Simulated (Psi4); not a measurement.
**Energy and gradient calculation, with input and output: HCl (charge −1)**

The run: energy and gradient calculation of HCl, charge −1, multiplicity 2. Method and program: r2SCAN/def2-TZVPPD, UKS (Psi4 1.11).

The geometry is that of the parent species in another charge or spin state. The geometry comes from this level: PBE0-D4/def2-TZVP.

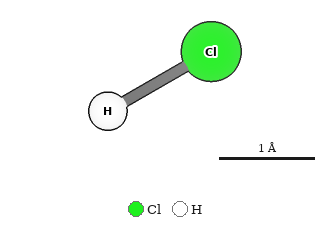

The structure (ball-and-stick view, seen at an oblique angle).

### The input (job.json)
```
{
  "schema_name": "qcschema_input",
  "schema_version": 1,
  "molecule": {
    "schema_name": "qcschema_molecule",
    "schema_version": 2,
    "symbols": ["Cl", "H"],
    "geometry": [1.03179046, -0.33731611, 0.5306351, -1.03179046, 0.33731611, -0.5306351],
    "molecular_charge": -1,
    "molecular_multiplicity": 2,
    "fix_symmetry": "c1"
  },
  "driver": "gradient",
  "model": {
    "method": "r2scan",
    "basis": "def2-TZVPPD"
  },
  "keywords": {
    "reference": "uks",
    "puream": true,
    "e_convergence": 1e-09,
    "d_convergence": 1e-08,
    "scf_type": "pk",
    "dft_radial_points": 99,
    "dft_spherical_points": 590,
    "maxiter": 100,
    "scf_properties": ["MAYER_INDICES", "DIPOLE", "MULLIKEN_CHARGES"]
  }
}
```

Command:
```bash
psi4 --qcschema job.json -n 1 --memory 1600MB
```

### The program's output
```
Psi4 1.11 release

gradient() will perform analytic gradient computation.

   => Loading Basis Set <=

    Name: DEF2-TZVPPD
    Role: ORBITAL
    Keyword: BASIS

         ---------------------------------------------------------
                                   SCF
                              UKS Reference
                        1 Threads,   1525 MiB Core
         ---------------------------------------------------------

  ==> Geometry <==

    Molecular point group: c1
    Full point group: C_inf_v

    Geometry (in Bohr), charge = -1, multiplicity = 2:

       Center              X                  Y                   Z               Mass
    ------------   -----------------  -----------------  -----------------  -----------------
         CL           0.000000000000    -0.000000000000     0.067695947906    34.968852682000
         H           -0.000000000000     0.000000000000    -2.348869648775     1.007825032230

  Running in c1 symmetry.

  Rotational constants: A = ************  B =     10.52329  C =     10.52329 [cm^-1]
  Rotational constants: A = ************  B = 315480.33126  C = 315480.33126 [MHz]
  Nuclear repulsion =    7.034776967508858

  Charge       = -1
  Multiplicity = 2
  Electrons    = 19
  Nalpha       = 10
  Nbeta        = 9

  ==> Algorithm <==

  SCF Algorithm Type is PK.
  DIIS enabled.
  MOM disabled.
  Fractional occupation disabled.
  Guess Type is SAD.
  Energy threshold   = 1.00e-09
  Density threshold  = 1.00e-08
  Integral threshold = 1.00e-12

  ==> Primary Basis <==

  Basis Set: DEF2-TZVPPD
    Blend: DEF2-TZVPPD
    Number of shells: 24
    Number of basis functions: 68
    Number of Cartesian functions: 76
    Spherical Harmonics?: true
    Max angular momentum: 3

  ==> DFT Potential <==

   => LibXC <=

    Version 7.1.2

   => Composite Functional: R2SCAN <=

    r2SCAN Meta-GGA XC Functional  (0.1021/acs.jpclett.0c02405)

    Deriv               =              1
    GGA                 =           TRUE
    Meta                =           TRUE

    Exchange Hybrid     =          FALSE
    MP2 Hybrid          =          FALSE

   => Exchange Functionals <=

    1.0000   XC_MGGA_X_R2SCAN

   => Correlation Functionals <=

    1.0000   XC_MGGA_C_R2SCAN

   => LibXC Density Thresholds  <==

    XC_MGGA_C_R2SCAN:  1.00E-15
    XC_MGGA_X_R2SCAN:  1.00E-11

   => Molecular Quadrature <=

    Radial Scheme          =       TREUTLER
    Pruning Scheme         =           NONE
    Nuclear Scheme         =       TREUTLER

    Blocking Scheme        =         OCTREE
    BS radius alpha        =              1
    Pruning alpha          =              1
    Radial Points          =             99
    Spherical Points       =            590
    Total Points           =         113696
    Total Blocks           =            920
    Max Points             =            256
    Max Functions          =             68
    Weights Tolerance      =       1.00E-15

  ==> Integral Setup <==

  Using in-core PK algorithm.
   Calculation information:
      Number of atoms:                   2
      Number of AO shells:              24
      Number of primitives:             39
      Number of atomic orbitals:        76
      Number of basis functions:        68

      Integral cutoff                 1.00e-12
      Number of threads:                 1

  Performing in-core PK
  Using 5506062 doubles for integral storage.
  We computed 45150 shell quartets total.
  Whereas there are 45150 unique shell quartets.

  ==> DiskJK: Disk-Based J/K Matrices <==

    J tasked:                  Yes
    K tasked:                   No
    wK tasked:                  No
    Memory [MiB]:              636
    Schwarz Cutoff:          1E-12

  Cached 100.0% of DFT collocation blocks in 0.496 [GiB].

  Minimum eigenvalue in the overlap matrix is 1.8704413365E-03.
  Reciprocal condition number of the overlap matrix is 4.1458187341E-04.
    Using symmetric orthogonalization.

  ==> Pre-Iterations <==

  SCF Guess: Superposition of Atomic Densities via on-the-fly atomic UHF (no occupation information).

   -------------------------
    Irrep   Nso     Nmo
   -------------------------
     A         68      68
   -------------------------
    Total      68      68
   -------------------------

  ==> Iterations <==

                        Total Energy        Delta E     RMS |[F,P]|

   @UKS iter SAD:  -460.68756102662422   -4.60688e+02   0.00000e+00
   @UKS iter   1:  -460.60902332582134    7.85377e-02   6.64994e-03 ADIIS/DIIS
   @UKS iter   2:  -460.53860319340771    7.04201e-02   8.98365e-03 ADIIS/DIIS
   @UKS iter   3:  -460.73637145435134   -1.97768e-01   5.59002e-04 ADIIS/DIIS
   @UKS iter   4:  -460.73737163149116   -1.00018e-03   4.61104e-04 ADIIS/DIIS
   @UKS iter   5:  -460.73806510434991   -6.93473e-04   1.50655e-04 ADIIS/DIIS
   @UKS iter   6:  -460.73827769442607   -2.12590e-04   5.20478e-05 DIIS
   @UKS iter   7:  -460.73842314714790   -1.45453e-04   2.94554e-05 DIIS
   @UKS iter   8:  -460.73852374762367   -1.00600e-04   1.98644e-05 DIIS
   @UKS iter   9:  -460.73854011238870   -1.63648e-05   1.09512e-05 DIIS
   @UKS iter  10:  -460.73854026626918   -1.53880e-07   3.81280e-06 DIIS
   @UKS iter  11:  -460.73854086601909   -5.99750e-07   1.17523e-06 DIIS
   @UKS iter  12:  -460.73854089275045   -2.67314e-08   1.92643e-07 DIIS
   @UKS iter  13:  -460.73854089325863   -5.08180e-10   8.13911e-08 DIIS
   @UKS iter  14:  -460.73854089329876   -4.01315e-11   2.15810e-08 DIIS
   @UKS iter  15:  -460.73854089330376   -5.00222e-12   1.97205e-09 DIIS
  Energy and wave function converged.

  ==> Post-Iterations <==

   Electrons on quadrature grid:
      Nalpha   =    9.9999999090 ; deviation = -9.103e-08
      Nbeta    =    9.0000000148 ; deviation = 1.483e-08
      Ntotal   =   18.9999999238 ; deviation = -7.620e-08

   @Spin Contamination Metric:   7.351043839E-04
   @S^2 Expected:                7.500000000E-01
   @S^2 Observed:                7.507351044E-01
   @S   Expected:                5.000000000E-01
   @S   Observed:                5.000000000E-01

    Orbital Energies [Eh]
    ---------------------

    Alpha Occupied:

       1A   -100.982252     2A     -9.161198     3A     -6.904022
       4A     -6.896981     5A     -6.896981     6A     -0.600908
       7A     -0.240101     8A     -0.107864     9A     -0.107864
      10A      0.124181

    Alpha Virtual:

      11A      0.170601    12A      0.177813    13A      0.177813
      14A      0.228647    15A      0.306501    16A      0.306501
      17A      0.348587    18A      0.348590    19A      0.383020
      20A      0.410654    21A      0.433461    22A      0.433461
      23A      0.600673    24A      0.682916    25A      0.682916
      26A      0.729263    27A      0.729263    28A      0.738926
      29A      0.749687    30A      0.749688    31A      0.908468
      32A      1.189355    33A      1.189355    34A      1.269532
      35A      1.566171    36A      2.093956    37A      2.093956
      38A      2.102787    39A      2.105603    40A      2.105603
      41A      2.239799    42A      2.239799    43A      2.295537
      44A      2.295537    45A      2.471738    46A      2.471738
      47A      2.475655    48A      2.592976    49A      2.592976
      50A      2.830961    51A      3.248307    52A      3.655127
      53A      3.655132    54A      4.092436    55A      4.092436
      56A      4.518195    57A      4.518195    58A      4.618183
      59A      5.131897    60A      8.325121    61A      8.325122
      62A      8.377361    63A      8.377361    64A      8.748253
      65A     11.021804    66A     11.021804    67A     11.383518
      68A     26.423905

    Beta Occupied:

       1A   -100.980914     2A     -9.160384     3A     -6.901685
       4A     -6.896032     5A     -6.896032     6A     -0.593669
       7A     -0.229666     8A     -0.105079     9A     -0.105079

    Beta Virtual:

      10A      0.166855    11A      0.181137    12A      0.190013
      13A      0.190013    14A      0.250645    15A      0.330993
      16A      0.330993    17A      0.362182    18A      0.362184
      19A      0.407851    20A      0.425146    21A      0.450104
      22A      0.450104    23A      0.624532    24A      0.687920
      25A      0.687920    26A      0.744820    27A      0.744820
      28A      0.745198    29A      0.767845    30A      0.767847
      31A      0.925520    32A      1.205331    33A      1.205331
      34A      1.287116    35A      1.605027    36A      2.105505
      37A      2.105505    38A      2.116448    39A      2.116448
      40A      2.117722    41A      2.245027    42A      2.245027
      43A      2.299183    44A      2.299183    45A      2.482576
      46A      2.482576    47A      2.488007    48A      2.609318
      49A      2.609318    50A      2.841000    51A      3.262615
      52A      3.670941    53A      3.670943    54A      4.095569
      55A      4.095569    56A      4.534922    57A      4.534922
      58A      4.618979    59A      5.153625    60A      8.326934
      61A      8.326935    62A      8.379441    63A      8.379441
      64A      8.751950    65A     11.023548    66A     11.023548
      67A     11.386012    68A     26.426005

    Final Occupation by Irrep:
              A
    DOCC [     9 ]
    SOCC [     1 ]
    NA   [    10 ]
    NB   [     9 ]

  @UKS Final Energy:  -460.73854089330376

   => Energetics <=

    Nuclear Repulsion Energy =              7.0347769675088578
    One-Electron Energy =                -653.7212655992557302
    Two-Electron Energy =                 214.6670523789985054
    DFT Exchange-Correlation Energy =     -28.7191046405553934
    Empirical Dispersion Energy =           0.0000000000000000
    VV10 Nonlocal Energy =                  0.0000000000000000
    Total Energy =                       -460.7385408933037638

  UHF NO Occupations:
  HONO-2 :    8  A 1.9999510
  HONO-1 :    9  A 1.9997633
  HONO-0 :   10  A 1.0000000
  LUNO+0 :   11  A 0.0002367
  LUNO+1 :   12  A 0.0000490
  LUNO+2 :   13  A 0.0000490
  LUNO+3 :   14  A 0.0000326

Computation Completed

Properties will be evaluated at   0.000000,   0.000000,   0.000000 [a0]

Properties computed using the SCF density matrix

 Multipole Moments:

 ------------------------------------------------------------------------------------
     Multipole            Electronic (a.u.)      Nuclear  (a.u.)        Total (a.u.)
 ------------------------------------------------------------------------------------

 L = 1.  Multiply by 2.5417464519 to convert [e a0] to [Debye]
 Dipole X            :         -0.0000000           -0.0000000           -0.0000000
 Dipole Y            :         -0.0000000            0.0000000           -0.0000000
 Dipole Z            :          3.5467713           -1.1980385            2.3487328
 Magnitude           :                                                    2.3487328

 ------------------------------------------------------------------------------------
  Mulliken Charges: (a.u.)
   Center  Symbol    Alpha    Beta     Spin     Total
       1    CL    10.30323  8.66061  1.64262 -1.96384
       2     H    -0.30323  0.33939 -0.64262  0.96384

   Total alpha = 10.00000, Total beta =  9.00000, Total charge = -1.00000

  Mayer Bond Indices:

  Total Bond Index:
  Irrep: 1 Size: 2 x 2

                 1                   2

    1     0.00000000000000    -0.85805950553719
    2    -0.85805950553719     0.00000000000000

  Alpha Contribution:
  Irrep: 1 Size: 2 x 2

                 1                   2

    1     0.00000000000000    -1.31728852919085
    2    -1.31728852919085     0.00000000000000

  Beta Contribution:
  Irrep: 1 Size: 2 x 2

                 1                   2

    1     0.00000000000000     0.45922902365366
    2     0.45922902365366     0.00000000000000

  Atomic Valences:

 #  #
 Irrep: 1
      1:   -0.858059505537194
      2:   -0.858059505537194

	total time  =         17 seconds =       0.28 minutes

         ------------------------------------------------------------
                                   SCF GRAD
         ------------------------------------------------------------

  ==> Geometry <==

    Molecular point group: c1
    Full point group: C_inf_v

    Geometry (in Bohr), charge = -1, multiplicity = 2:

       Center              X                  Y                   Z               Mass
    ------------   -----------------  -----------------  -----------------  -----------------
         CL           0.000000000000    -0.000000000000     0.067695947906    34.968852682000
         H           -0.000000000000     0.000000000000    -2.348869648775     1.007825032230

  Nuclear repulsion =    7.034776967508858

  ==> Basis Set <==

  Basis Set: DEF2-TZVPPD
    Blend: DEF2-TZVPPD
    Number of shells: 24
    Number of basis functions: 68
    Number of Cartesian functions: 76
    Spherical Harmonics?: true
    Max angular momentum: 3

  ==> DirectJKGrad: Integral-Direct SCF Gradients <==

    Gradient:                    1
    J tasked:                  Yes
    K tasked:                   No
    wK tasked:                  No
    Integrals threads:           1
    Schwarz Cutoff:          1E-12

  ==> DFT Potential <==

   => LibXC <=

    Version 7.1.2

   => Composite Functional: R2SCAN <=

    r2SCAN Meta-GGA XC Functional  (0.1021/acs.jpclett.0c02405)

    Deriv               =              1
    GGA                 =           TRUE
    Meta                =           TRUE

    Exchange Hybrid     =          FALSE
    MP2 Hybrid          =          FALSE

   => Exchange Functionals <=

    1.0000   XC_MGGA_X_R2SCAN

   => Correlation Functionals <=

    1.0000   XC_MGGA_C_R2SCAN

   => LibXC Density Thresholds  <==

    XC_MGGA_C_R2SCAN:  1.00E-15
    XC_MGGA_X_R2SCAN:  1.00E-11

   => Molecular Quadrature <=

    Radial Scheme          =       TREUTLER
    Pruning Scheme         =           NONE
    Nuclear Scheme         =       TREUTLER

    Blocking Scheme        =         OCTREE
    BS radius alpha        =              1
    Pruning alpha          =              1
    Radial Points          =             99
    Spherical Points       =            590
    Total Points           =         113696
    Total Blocks           =            920
    Max Points             =            256
    Max Functions          =             68
    Weights Tolerance      =       1.00E-15

  -Total Gradient:
     Atom            X                  Y                   Z
    ------   -----------------  -----------------  -----------------
       1        0.000000000008     0.000000000007    -0.052463423420
       2       -0.000000000007    -0.000000000006     0.052684183732

	total time  =          2 seconds =       0.03 minutes

    Psi4 run time: 0:00:19.85
```

### File result.json
```
{
 "driver": "gradient",
 "model": {
  "method": "r2scan",
  "basis": "def2-TZVPPD"
 },
 "success": true,
 "return_result": [7.810153755035371e-12, 6.875924565782927e-12, -0.052463423419634114, -7.000541780591798e-12, -6.344254777928609e-12, 0.05268418373245426],
 "properties": {
  "calcinfo_nbasis": 68,
  "calcinfo_nmo": 68,
  "calcinfo_nalpha": 10,
  "calcinfo_nbeta": 9,
  "calcinfo_natom": 2,
  "nuclear_repulsion_energy": 7.034776967508858,
  "return_energy": -460.73854089330376,
  "return_gradient": [7.810153755035371e-12, 6.875924565782927e-12, -0.052463423419634114, -7.000541780591798e-12, -6.344254777928609e-12, 0.05268418373245426],
  "scf_one_electron_energy": -653.7212655992557,
  "scf_two_electron_energy": 214.6670523789985,
  "scf_xc_energy": -28.719104640555393,
  "scf_dipole_moment": [-5.292228114580007e-10, -4.87467999890811e-10, 2.348732794607928],
  "scf_total_energy": -460.73854089330376,
  "scf_total_gradient": [7.810153755035371e-12, 6.875924565782927e-12, -0.052463423419634114, -7.000541780591798e-12, -6.344254777928609e-12, 0.05268418373245426],
  "scf_iterations": 15
 }
}
```

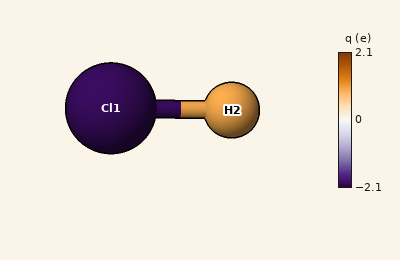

Mulliken charges, as the colour of each atom (ball-and-stick view, seen at a tilt; atoms are numbered from 1 in the order of the input). By element: Cl −1.96 and H +0.96 e.

### Results in brief

```csv
quantity,value
outcome,converged
total energy,−460.738541 hartree
basis functions,68
largest force,2.709 eV/Å
⟨S²⟩,0.751
hardware,"1 thread of Intel Xeon @ 2.50GHz (Skylake/Cascade Lake), 160 GiB of memory available, shared host"
wall time,22 s
peak memory,0.76 GiB
```

### Remarks

Further notes kept with the run: unbound anion.
